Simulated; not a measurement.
# What CsPbCl3 (model cell, started as cubic perovskite with Pb in the octahedra) distorts into

Which phase does CsPbCl3 (model cell, started as cubic perovskite with Pb in the octahedra) fall into along its unstable mode, and how much energy does it gain?

Calculated with an electronic-structure code; DFT PBEsol, scalar-relativistic, plane waves, PAW.

### 1. The structure

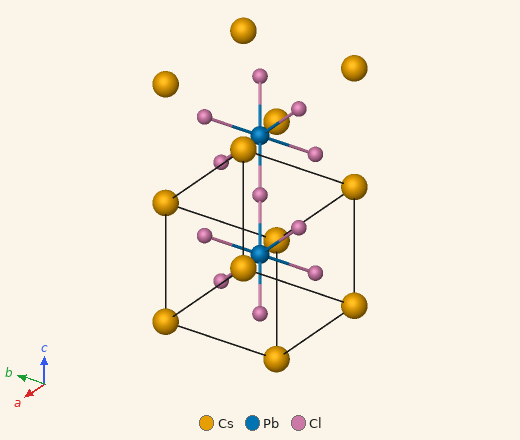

Start, viewed from a free direction; caesium orange, lead blue, chlorine pink. 1×1×2 cells are drawn. Some periodic images of atoms are drawn too.

### 2. The dispersion

The cell comes from relaxations at this level that are not shown. The mesh has a single point along some directions, so zone-edge points there are not solved. Linear response on a 1×1×1 q mesh gives force constants as far as a supercell of that size would.

input.yaml reads:

```yaml
crystal:
  lattice:
    - [5.6255042697, 0.0, 0.0]
    - [0.0, 5.6255042697, 0.0]
    - [0.0, 0.0, 5.6255042697]
  atoms:
    - { symbol: Cs, position: [0.0, 0.0, 0.0] }
    - { symbol: Pb, position: [0.5, 0.5, 0.5] }
    - { symbol: Cl, position: [0.5, 0.5, 0.0] }
    - { symbol: Cl, position: [0.5, 0.0, 0.5] }
    - { symbol: Cl, position: [0.0, 0.5, 0.5] }
kpoints:
  mp_grid: { grid: [4, 4, 4] }
hamiltonian:
  xc: pbesol
scf:
  occupations: { method: fixed }
output:
  eigenvalues: true
phonons:
  method: dfpt
  dielectric: true
  rigid_motions: translations
  qmesh: [1, 1, 1]
  temperatures: { t_max: 1000, t_step: 50 }
  qpath:
    path:
      - [[0.0, 0.0, 0.0], [0.0, 0.5, 0.0], [0.5, 0.5, 0.0], [0.0, 0.0, 0.0], [0.5, 0.5, 0.5], [0.0, 0.5, 0.0]]
      - [[0.5, 0.5, 0.5], [0.5, 0.5, 0.0]]
    npoints: 10
```

Launch:

```sh
> dft run input.yaml --threads 8 --pin off --max-ram 14336MiB --backend cpu --events-out ev --progress --plain --runs-dir out
```

Numbers of over 12 decimals in the logs are rounded to 6 here.

The program printed:

```text
Engine: dft, x86_64-unknown-linux-gnu
Pseudopotentials: kind: paw
Pseudopotential: Cs, paw, valence charge 9, recommended cutoff 420 eV (normal), Cs.paw
Pseudopotential: Pb, paw, valence charge 14, recommended cutoff 420 eV (normal), Pb.paw
Pseudopotential: Cl, paw, valence charge 7, recommended cutoff 420 eV (normal), Cl.paw
Functional definition: PBEsol
  exchange = pbesol_x
  correlation = pbesol_c
Crystal: 5 atoms, lattice volume = 178.026 Å³
Basis set: ecut = 420 eV, 3431 PW (Γ), exchange–correlation on 80×80×80 points (8 copies of the dense FFT grid, shifted against one another)
Bands: 27, of which v1, the nominal top of the filled ones, is band 22 counted from 1 (21 counted from 0)
Symmetry: 48 space group operations
k-points: 30 of 64 (irreducible under 2 space group operations, time reversal used)
Non-local potential: Cs, projectors of the file, l = 0: 3, l = 1: 2, l = 2: 2, l = 3: 2
Non-local potential: Pb, projectors of the file, l = 0: 2, l = 1: 2, l = 2: 2, l = 3: 2
Non-local potential: Cl, projectors of the file, l = 0: 2, l = 1: 2, l = 2: 2
PAW form: soft (Blöchl's): semilocal exchange-correlation on the pseudo side does not see the compensation charge
PAW frozen core: Cs, regenerated for the run's functional, and the local potential with it (the file was generated under x = pbe(κ = 0.804, μ = 0.219515), c = pbe(β = 0.066725))
PAW frozen core: Pb, regenerated for the run's functional, and the local potential with it (the file was generated under x = pbe(κ = 0.804, μ = 0.219515), c = pbe(β = 0.066725))
PAW frozen core: Cl, regenerated for the run's functional, and the local potential with it (the file was generated under x = pbe(κ = 0.804, μ = 0.219515), c = pbe(β = 0.066725))
PAW one-centre angular grid: Cs, 194 points (default); XC on 64 Gauss nodes
PAW one-centre angular grid: Pb, 590 points (default); XC on 64 Gauss nodes
PAW one-centre angular grid: Cl, 110 points (default); XC on 64 Gauss nodes
Initial density: superposition of atomic densities (neutral atoms: chi_scale 0, normalization atom), corrected by the library's trained network
Initial wavefunctions: pseudopotential atomic-orbital guess
Functional: x = pbesol(κ = 0.804, μ = 0.123457), c = pbesol(β = 0.046)
SCF iter   1: F=—  HF=-20530.609105 eV  |F-HF|=—  |Δ(HF+E_count)|=         —  Δρ=2.90e-3  dr2=2.37e-2  ethr=1.77e-3  ⟨swp⟩=5.0  Hψ=3380  notcnv=0  defer=76
preconditioner: auto → Resta (q_TF=auto, 2.161 Å⁻¹)  ε∞=2.9  [insulator: Δε(μ)=1.788 eV  Ē_g=13.082 eV  n_scr=26 (ndim 8)  ℏωp=18.0 eV  f_vac=0.063  ε∞_Penn≈2.9]
SCF iter   2: F=—  HF=-20530.601579 eV  |F-HF|=—  |Δ(HF+E_count)|=   7.53e-3  Δρ=9.57e-4  dr2=1.87e-3  ethr=5.38e-5  ⟨swp⟩=2.2  Hψ=1431  notcnv=0  defer=89
SCF iter   3: F=—  HF=-20530.601324 eV  |F-HF|=—  |Δ(HF+E_count)|=   2.55e-4  Δρ=3.23e-4  dr2=1.52e-4  ethr=4.25e-6  ⟨swp⟩=2.1  Hψ=1455  notcnv=0  defer=88
SCF iter   4: F=—  HF=-20530.601382 eV  |F-HF|=—  |Δ(HF+E_count)|=   5.78e-5  Δρ=7.53e-5  dr2=1.20e-5  ethr=3.46e-7  ⟨swp⟩=2.3  Hψ=1389  notcnv=0  defer=84
SCF iter   5: F=—  HF=-20530.601394 eV  |F-HF|=—  |Δ(HF+E_count)|=   1.20e-5  Δρ=1.54e-5  dr2=4.36e-7  ethr=2.72e-8  ⟨swp⟩=2.1  Hψ=1205  notcnv=0  defer=54
SCF iter   6: F=—  HF=-20530.601397 eV  |F-HF|=—  |Δ(HF+E_count)|=   2.51e-6  Δρ=1.82e-6  dr2=9.62e-9  ethr=9.90e-10  ⟨swp⟩=2.0  Hψ=1434  notcnv=0  defer=41
SCF iter   7: F=—  HF=-20530.601397 eV  |F-HF|=—  |Δ(HF+E_count)|=   1.06e-8  Δρ=5.21e-7  dr2=5.87e-10  ethr=2.19e-11  ⟨swp⟩=2.0  Hψ=1394  notcnv=0  defer=41
SCF iter   8: F=-20530.601397 eV  HF=-20530.601397 eV  |F-HF|=2.91e-11  |Δ(HF+E_count)|=  4.22e-10  Δρ=8.00e-8  dr2=1.65e-11  ethr=1.00e-12  ⟨swp⟩=14.9  Hψ=5939  notcnv=0
SCF 1 converged in 8 iterations: F = -20530.601397 eV  dr2 = 1.65e-11
  greatest PAW one-centre occupation: 0.983 electrons in one spin orbital (limit 2), on the Pb atom at site 1 (counted from 0), in its partial waves of l = 2
DFPT response loops at Γ: preconditioner auto → Resta (q_TF=auto, 2.161 Å⁻¹)  ε∞=5.7 (no band partly filled); β = 1.00, the filter's whole step (`scf.mixing.beta` (0.50) is not read by the response loops at its default; to damp them type it under 1.00, their step now; it binds the ground state too); Broyden in place of MSR1
── the response to a field inside a basis, on 10×10×10 k-points: an SCF that follows is theirs, and a resumed run solves both again ──
Bands: 23, of which v1, the nominal top of the filled ones, is band 22 counted from 1 (21 counted from 0)
k-points: 35 of 1000
Initial density: handed on by an earlier stage of this run
Initial wavefunctions: pseudopotential atomic-orbital guess (no wavefunctions were taken with the density)
Eigensolver: Dense (35 Hₖ)
SCF iter   1: F=—  HF=-20530.614330 eV  |F-HF|=—  |Δ(HF+E_count)|=         —  Δρ=3.96e-4  dr2=2.68e-4  ethr=1.00e-1
preconditioner: auto → Resta (q_TF=auto, 2.161 Å⁻¹)  ε∞=3.3  [insulator: Δε(μ)=2.140 eV  Ē_g=11.808 eV  n_scr=26 (ndim 8)  ℏωp=18.0 eV  f_vac=0.062  ε∞_Penn≈3.3]
SCF iter   2: F=—  HF=-20530.614269 eV  |F-HF|=—  |Δ(HF+E_count)|=   6.09e-5  Δρ=1.85e-4  dr2=4.43e-5  ethr=6.10e-7
SCF iter   3: F=—  HF=-20530.614261 eV  |F-HF|=—  |Δ(HF+E_count)|=   8.50e-6  Δρ=4.00e-5  dr2=3.37e-6  ethr=1.01e-7
SCF iter   4: F=—  HF=-20530.614260 eV  |F-HF|=—  |Δ(HF+E_count)|=   5.60e-7  Δρ=6.68e-6  dr2=1.68e-7  ethr=7.65e-9
SCF iter   5: F=-20530.614260 eV  HF=-20530.614260 eV  |F-HF|=2.84e-10  |Δ(HF+E_count)|=  5.93e-10  Δρ=1.76e-6  dr2=1.20e-8  ethr=3.83e-10
SCF 1 converged in 5 iterations: F = -20530.614260 eV  dr2 = 1.20e-8
DFPT response loops at Γ: preconditioner auto → Resta (q_TF=auto, 2.161 Å⁻¹)  ε∞=5.3 (no band partly filled); β = 1.00, the filter's whole step (`scf.mixing.beta` (0.50) is not read by the response loops at its default; to damp them type it under 1.00, their step now; it binds the ground state too); Broyden in place of MSR1
WARN: field response: inside a basis, on 10×10×10 points, no mesh in reach settles it: take ε∞, Z* and everything formed from them with what they may err, as stated (eps_inf_uncertainty, zstar_uncertainty_e), and compare with field_mesh: kpoints on a denser kpoints.mp_grid
WARN: field response: ε∞ stands inside a basis, on 10×10×10 points; the force constants stand on the 4×4×4 k-mesh, whose period is 9.40 times the interband length at k = (-0.5000, -0.5000, -0.5000), direct gap 1.844 eV, under 14: take them and everything formed from them as unconverged, and compare with a denser kpoints.mp_grid
SCF converged after 8 iterations
Free energy (F): -20530.601397 eV
Harris-Foulkes:  -20530.601397 eV  (|F-HF|=2.91e-11)
Internal energy: -20530.601397 eV  (E = F + TS)
E sigma→0 (E₀):  -20530.601397 eV
Fermi energy:    3.857943 eV
--- Per-component energies (eV) ---
  E_band       = -241.672394
  E_kinetic    = 911.131693
  E_local      = -2682.404085  (includes V_loc(G=0)·N_el)
  E_nonlocal   = 470.214982
  E_hartree    = 1012.946141
  E_xc         = -710.300819
  E_vxc        = -623.443914  (∫ρ·V_xc dr)
  E_paw        = -17161.107439  (= ΣΔE_a)
  E_vpaw       = -343.063742  (= ΣTr[D̂ρ^β])
  E_aug_tail   = 0.000328  (compensation charges beyond the density's cutoff)
  E_ewald      = -2371.523770
  E_core_change = 0.441573  (= ΣΔE_core)
  E_smearing   = -0.000000  (= −TS)
  E_closure    = -0.000000  (closes the sum)
  Σ components = -20530.601397   (vs F -20530.601397, Δ=0.00e0)
--- Band table (eV; the first three rows and the last of 30) ---
  k-point 0: bands = [... 18 lower, 1.3058, 1.4097, 1.4097, 1.4097, 7.1207, 8.1366, 8.1366, 9.0196, ... 1 higher]
  k-point 1: bands = [... 18 lower, 1.2551, 1.3554, 1.3554, 1.4918, 7.6229, 8.4225, 8.5427, 8.6538, ... 1 higher]
  k-point 2: bands = [... 18 lower, 1.2036, 1.3015, 1.3015, 2.2045, 6.7922, 8.4966, 9.0517, 9.1072, ... 1 higher]
  k-point 29: bands = [... 18 lower, 1.7335, 1.7335, 1.7335, 3.8579, 5.7015, 5.7015, 5.7015, 8.8870, ... 1 higher]
--- Phonons (Γ-DFPT): 4 representative perturbations + reference, on 30 of 64 k-points (Σ response iterations 12) ---
  k mesh reduced under 2 symmetry operations, with k and −k counted as one. Each operation leaves every solved perturbation unchanged. A smaller set is not considered because the run solves the response to a homogeneous field
  ASR residual: 1.487e-4 → 0.000e0 eV/Å²; symmetrization residual: 1.421e-5 eV/Å²
  ASR residual per site (eV/Å²): 2.28e-5 1.49e-4 8.39e-5 8.39e-5 8.39e-5
  Γ frequencies (cm⁻¹): -26.35 -26.35 -26.35 -11.44 -11.44 -11.44 0.00 0.00 0.00 45.13 45.13 45.13 129.24 129.24 129.24
  ε∞ (high-frequency dielectric tensor):
        4.025301    -0.000000     0.000000
       -0.000000     4.025301     0.000000
        0.000000     0.000000     4.025301
  softest optical mode at Γ: -26.35 cm⁻¹; the repairs (sum rule, projections) moved no ω² at Γ by more than (1.51 cm⁻¹)²
  Born effective charges Z* (e; rows j = field, columns β = displacement):
    site 0:
         1.32167    0.00000    0.00000
        -0.00000    1.32167    0.00000
         0.00000    0.00000    1.32167
    site 1:
         3.95051   -0.00000    0.00000
        -0.00000    3.95051    0.00000
         0.00000    0.00000    3.95051
    site 2:
        -0.72478   -0.00000    0.00000
         0.00000   -0.72478    0.00000
         0.00000    0.00000   -3.82263
    site 3:
        -0.72478    0.00000    0.00000
        -0.00000   -3.82263    0.00000
         0.00000    0.00000   -0.72478
    site 4:
        -3.82263    0.00000    0.00000
         0.00000   -0.72478    0.00000
        -0.00000    0.00000   -0.72478
  Z* charge neutrality: 2.409e-3 e pre-enforcement
  solved inside a basis spanned on kpoints, on 10×10×10 k-points, which do not settle them: ε∞ is read to err by 3.8e-2, Z* by 4.9e-2 e (field_mesh: kpoints solves on kpoints); Z* is corrected for what the basis lacks
  optical modes at Γ without the LO–TO term, one row a degenerate level:
      ω (cm⁻¹)  modes    IR ((D/Å)²/amu)
        -26.35      3             2.6578
        -11.44      3             0.0000
         45.13      3             0.5609
        129.24      3            33.4847
  optical modes at Γ + LO–TO along q̂ = [1.0000, 0.0000, 0.0000]:
      ω (cm⁻¹)  modes    IR ((D/Å)²/amu)
        -26.35      2             1.7719
        -11.44      3             0.0000
         10.36      1             0.0768
         45.13      2             0.3739
         47.62      1             0.0308
        129.24      2            22.3231
        228.22      1            12.1269
  optical modes at Γ + LO–TO along q̂ = [0.0000, 1.0000, 0.0000]:
      ω (cm⁻¹)  modes    IR ((D/Å)²/amu)
        -26.35      2             1.7719
        -11.44      3             0.0000
         10.36      1             0.0768
         45.13      2             0.3739
         47.62      1             0.0308
        129.24      2            22.3231
        228.22      1            12.1269
  optical modes at Γ + LO–TO along q̂ = [0.0000, 0.0000, 1.0000]:
      ω (cm⁻¹)  modes    IR ((D/Å)²/amu)
        -26.35      2             1.7719
        -11.44      3             0.0000
         10.36      1             0.0768
         45.13      2             0.3739
         47.62      1             0.0308
        129.24      2            22.3231
        228.22      1            12.1269
--- Phonons (arbitrary-q DFPT): 1 irreducible q on the 1×1×1 mesh ---
  q = [0.0000, 0.0000, 0.0000] (star 1, of the zone-centre solve; hermiticity 1.14e-5, symmetrization 6.01e-6): -26.35 -26.35 -26.35 -11.44 -11.44 -11.44 -0.00 -0.00 0.00 45.13 45.13 45.13 129.24 129.24 129.24
  sum rule: each row above includes the acoustic sum rule's correction from the zone centre's row sums; it moved no ω² by more than (0.80 cm⁻¹)²
  mesh force constants: q→R imaginary residual 0.00e0; ASR residual 1.487e-4 → 0.000e0 eV/Å²; symmetrization residual 2.665e-15 eV/Å²
  interpolated dispersion: 63 rows × 15 modes
  density of states and harmonic sums: on the 11×11×11 q-mesh, interpolated from the force constants of a 1×1×1 supercell (with the dipole–dipole term)
  largest difference from the sums on the solved wave vectors: F 7.53e-1 eV, S 9.70e-4 and C_V 2.16e-4 eV/K
  zero-point energy: 0.041191 eV/cell   skipped modes (ω ≤ 0): 364, of them read as no rigid motion or as one in doubt: 361 (6.488e0 modes/cell left out, lowest -89.70 cm⁻¹)   left out of the sums: 4.33e-1 of the cell's modes: C_V's classical limit lies that fraction below 3 k_B per atom; for a crystal, a wire or a layer, F and S can be off by more, and a phonons.interpolated_qmesh denser along its periods is the remedy for the sampling
```

Run time: 2 min. Hardware: 8 threads of AMD EPYC 7R43, shared host; peak memory 1.2 GiB.

The column dr2 measures how far the density is from self-consistency, as an energy; F and HF (Harris–Foulkes) agree once it is small.

This step gave:

- gap on the k-mesh: 1.844 eV
- volume per atom: 35.61 Å³
- sum-rule residual before enforcement: 1.49e-4 eV/Å²
- miss of the charge sum rule: 0.002409 e
- estimated error of the dielectric tensor: 0.03831
- estimated error of the Born charges: 0.04937 e
- point group: m-3m
- highest optical mode at the zone centre (no LO-TO term): 129.2 cm⁻¹
- lowest optical zone-centre mode: -26.35 cm⁻¹
- mean high-frequency dielectric constant: 4.025
- largest Born charge (third of the trace): 3.950 e
- top of the zone-centre spectrum with the field: 228.2 cm⁻¹
- lowest mode on the q mesh (acoustic modes at Γ apart): -26.35 cm⁻¹
- highest frequency at a solved wavevector (no LO-TO term at Γ): 129.2 cm⁻¹

Frequencies (cm⁻¹) solved at each irreducible wavevector; negative means imaginary. Frequencies by wavevector, by row:

| q in reciprocal lattice units | star | mode 1 | mode 2 | mode 3 | mode 4 | mode 13 | mode 14 | mode 15 |
| --- | --- | --- | --- | --- | --- | --- | --- | --- |
| 0 0 0 | 1 | -26.4 | -26.4 | -26.4 | -11.4 | 129.2 | 129.2 | 129.2 |

Symmetry leaves 1 wavevectors to solve. The lowest mode among them, the acoustic zeros apart, lies at Γ and is imaginary, 26.4i cm⁻¹, so the energy falls along it.

The log warns of the k mesh: “the force constants stand on the 4×4×4 k-mesh, whose period is 9.40 times the interband length at k = (-0.5000, -0.5000, -0.5000), direct gap 1.844 eV, under 14: take them and everything formed from them as unconverged”.

### 3. The mode frozen in, largest atomic shift 0 Å

The mode followed lies at Γ with frequency 26.3i cm⁻¹ and is 3-fold degenerate, the softest among the wavevectors solved. At small amplitude the distorted cell has space group no. 160 by a symmetry search on the positions. The undistorted cell that holds it gives the zero of energy on the same k mesh.

input.yaml, the sections that differ from step 2:

```yaml
scf:
  occupations: { method: gaussian, width: 0.02 }
output:
  forces: true
  stress: true
  eigenvalues: true
# crystal, kpoints, hamiltonian: as in step 2
# phonons: removed
```

The program printed:

```text
[...]
Crystal: 5 atoms, lattice volume = 178.026 Å³
Basis set: ecut = 420 eV, 3431 PW (Γ), exchange–correlation on 80×80×80 points (8 copies of the dense FFT grid, shifted against one another)
Bands: 27, of which v1, the nominal top of the filled ones, is band 22 counted from 1 (21 counted from 0)
Symmetry: 48 space group operations
[...]
k-points: 10 of 64
[...]
k-point 0: bands = [... 18 lower, 1.3058, 1.4097, 1.4097, 1.4097, 7.1208, 8.1367, 8.1367, 9.0196, ... 1 higher]
  k-point 1: bands = [... 18 lower, 1.2551, 1.3554, 1.3554, 1.4919, 7.6230, 8.4225, 8.5428, 8.6539, ... 1 higher]
  k-point 2: bands = [... 18 lower, 1.2036, 1.3015, 1.3015, 2.2046, 6.7922, 8.4967, 9.0518, 9.1072, ... 1 higher]
  k-point 9: bands = [... 18 lower, 1.7335, 1.7335, 1.7335, 3.8580, 5.7016, 5.7016, 5.7016, 8.8870, ... 1 higher]
[key lines of the parts left out:]
SCF converged after 6 iterations
Free energy (F): -20530.601397 eV
Fermi energy:    4.779666 eV
P = ⅓ Tr σ = -0.0037 GPa (-0.037 kbar)
```

Elapsed: 2.1 s, on 8 threads; peak memory 0.65 GiB.

This step gave:

```yaml
pressure: -0.003665 GPa
energy_from_the_undistorted_cell: 0 meV/atom
```

At this level the gap is 1.84 eV on the k-mesh of the self-consistent run, which can miss the band edges.

### 4. The mode frozen in, largest atomic shift 0.14 Å

The atoms are moved along the unstable eigenvector, the largest shift by 0.14 Å, with the cell fixed.

input.yaml, the sections that differ from step 3:

```yaml
crystal:
  lattice:
    - [5.6255042697, 0.0, 0.0]
    - [0.0, 5.6255042697, 0.0]
    - [0.0, 0.0, 5.6255042697]
  atoms:
    - { symbol: Cs, position: [0.0135955277, -0.0135955277, -0.0135955277] }
    - { symbol: Pb, position: [0.4976626972, 0.5023373028, 0.5023373028] }
    - { symbol: Cl, position: [0.4824751962, 0.5175248038, 0.0022601415] }
    - { symbol: Cl, position: [0.4824751962, 0.0022601415, 0.5175248038] }
    - { symbol: Cl, position: [-0.0022601415, 0.5175248038, 0.5175248038] }
# kpoints, hamiltonian, scf, output: as in step 3
```

The program printed:

```text
[...]
Crystal: 5 atoms, lattice volume = 178.026 Å³
Basis set: ecut = 420 eV, 3431 PW (Γ), exchange–correlation on 80×80×80 points (8 copies of the dense FFT grid, shifted against one another)
Bands: 27, of which v1, the nominal top of the filled ones, is band 22 counted from 1 (21 counted from 0)
Symmetry: 6 space group operations
[...]
k-points: 13 of 64 (time reversal used)
[...]
k-point 0: bands = [... 18 lower, 1.3090, 1.4077, 1.4077, 1.4123, 7.1303, 8.1858, 8.1858, 8.9067, ... 1 higher]
  k-point 1: bands = [... 18 lower, 1.2801, 1.3432, 1.3662, 1.5093, 7.6155, 8.3319, 8.5815, 8.6637, ... 1 higher]
  k-point 2: bands = [... 18 lower, 1.2680, 1.3015, 1.3041, 2.1925, 6.7719, 8.4978, 8.9693, 9.0787, ... 1 higher]
  k-point 12: bands = [... 18 lower, 1.7137, 1.7137, 1.7358, 3.7556, 5.7045, 5.7045, 5.7685, 8.8813, ... 1 higher]
[key lines of the parts left out:]
SCF converged after 6 iterations
Free energy (F): -20530.605363 eV
Fermi energy:    4.729993 eV
P = ⅓ Tr σ = 0.0238 GPa (0.238 kbar)
```

Wall time 3.3 s (8 threads); peak memory 0.59 GiB; 11 s of CPU time.

This step gave:

```
pressure                         : 0.02384 GPa
gap on the k-mesh                : 1.949 eV
energy from the undistorted cell : -0.793 meV/atom
```

The energy, extrapolated to zero smearing, is -0.79 meV/atom against the undistorted cell.

The run ends at a pressure of 0.02 GPa, with forces up to 0.025 eV/Å.

### 5. Energy along the mode, all amplitudes (two of the runs are shown above)

An imaginary frequency means negative curvature, so the energy should fall and then rise again as anharmonic terms take over.

This step gave:

```
depth at the lowest point sampled  : 0.793 meV/atom
largest atomic shift at that point : 0.14 Å
```

Table of energy from the parent by largest atomic shift:

| largest atomic shift (Å) | energy from the parent (meV/atom) |
| --- | --- |
| 0.000 | 0 |
| 0.040 | -0.092 |
| 0.080 | -0.339 |
| 0.140 | -0.793 |
| 0.220 | -0.614 |
| 0.320 | 4.31 |

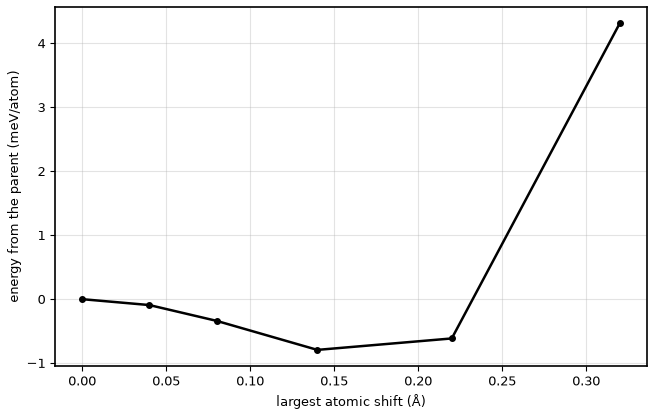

Energy from the parent, plotted against largest atomic shift.

Displacement at unit largest shift by atom:

| atom | x (Å) | y (Å) | z (Å) | size |
| --- | --- | --- | --- | --- |
| Cs1 | 0.546 | -0.546 | -0.546 | 0.946 |
| Pb2 | -0.094 | 0.094 | 0.094 | 0.163 |
| Cl3 | -0.704 | 0.704 | 0.091 | 1.000 |
| Cl4 | -0.704 | 0.091 | 0.704 | 1.000 |
| Cl5 | -0.091 | 0.704 | 0.704 | 1.000 |

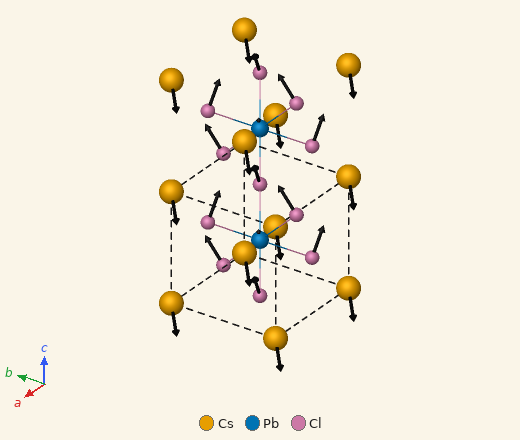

Displacement at unit largest shift as arrows, the longest 1.000 Å. 1×1×2 cells are drawn. Some periodic images of atoms are drawn too.

The lowest of the steps tried is at 0.14 Å, 0.793 meV/atom below the parent; the bottom of the well need not coincide with a step.

(Continued in part 2 of 3.)

[Logs are printed without paths, hosts, clocks, repeated set-up lines and the standing remarks that a program may print on its own settings, such as how far it seeks lower states.]

[Hosts, paths, dates, database ids (printed as entryN), source tags and the programs' standing remarks are cut or masked in the printed files.]
